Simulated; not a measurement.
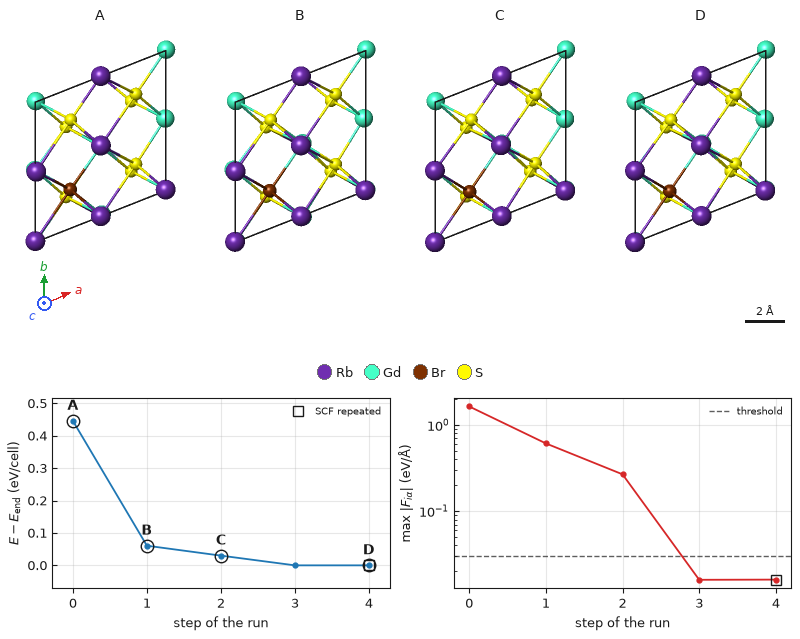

Frames of a relaxation of a defect cell of composition Rb4Gd4S7Br, marked on the history of the run. A ball-and-stick model of the cell of the calculation, reduced to other axes (origin shifted), seen along the c axis. Lengths and directions refer to the drawn axes.

Atoms near the defect were shaken at random by about 0.03 Å in each direction, so part of the fall in energy undoes that.

Theory: DFT PBEsol, scalar-relativistic, plane waves, PAW. Settings: plane-wave cutoff 420 eV; k-point mesh 2 × 2 × 2; occupations gaussian; smearing width 0.02 eV; collinear spin; atoms relaxed in a fixed cell; force threshold 0.03 eV/Å; at most 40 steps.

Describe the path.

Answer. After 3 accepted moves (4 points after the start) the energy has fallen by 0.446 eV per cell of the calculation. Largest force component: 1.6 eV/Å at the start, 0.016 eV/Å at the end. 1 step only repeated the SCF at the same geometry. The largest move is that of a Gd atom, 0.17 Å along [2 3 −2]. By element the largest moves are Gd 0.17 Å, Br 0.15 Å, Rb 0.13 Å, S 0.10 Å. The cell doesn't change. Near-neighbour distances that change, for instance: Br–Gd 2.719 → 2.973 Å, Rb–S 3.355 → 3.159 Å, Br–Gd 2.814 → 2.974 Å, Rb–S 3.284 → 3.159 Å. Among the angles between lasting bonds that change: Gd–S–Gd 93.6° → 99.6°, Rb–S–Gd 91.9° → 97.6°, Br–Gd–S 95.9° → 90.2°. From step 0 to 1: a Gd atom moves most (0.19 Å), energy −0.385 eV per cell of the calculation. From step 1 to 2: the Br atom moves most (0.12 Å), energy −30.6 meV per cell of the calculation. From step 2 to 4: the Br atom moves most (0.07 Å), energy −30.0 meV per cell of the calculation.

Limits of the set-up: the k-point mesh is coarse for a cell with partly filled bands; the periodic images lie only 8.1 Å apart, so the values are limited by the cell's size.

The PBEsol relaxation behind this (16 atoms in its input) took 26 s of wall time on 8 threads of AMD EPYC 9R45 (Zen 5), with a peak memory of 2.2 GiB. The command was `dft run input.yaml --threads 8 --pin off --max-ram 14336MiB --backend cpu --events-out ev --progress --plain --runs-dir out`. The host was shared, so the time is rough. The program was a development build.
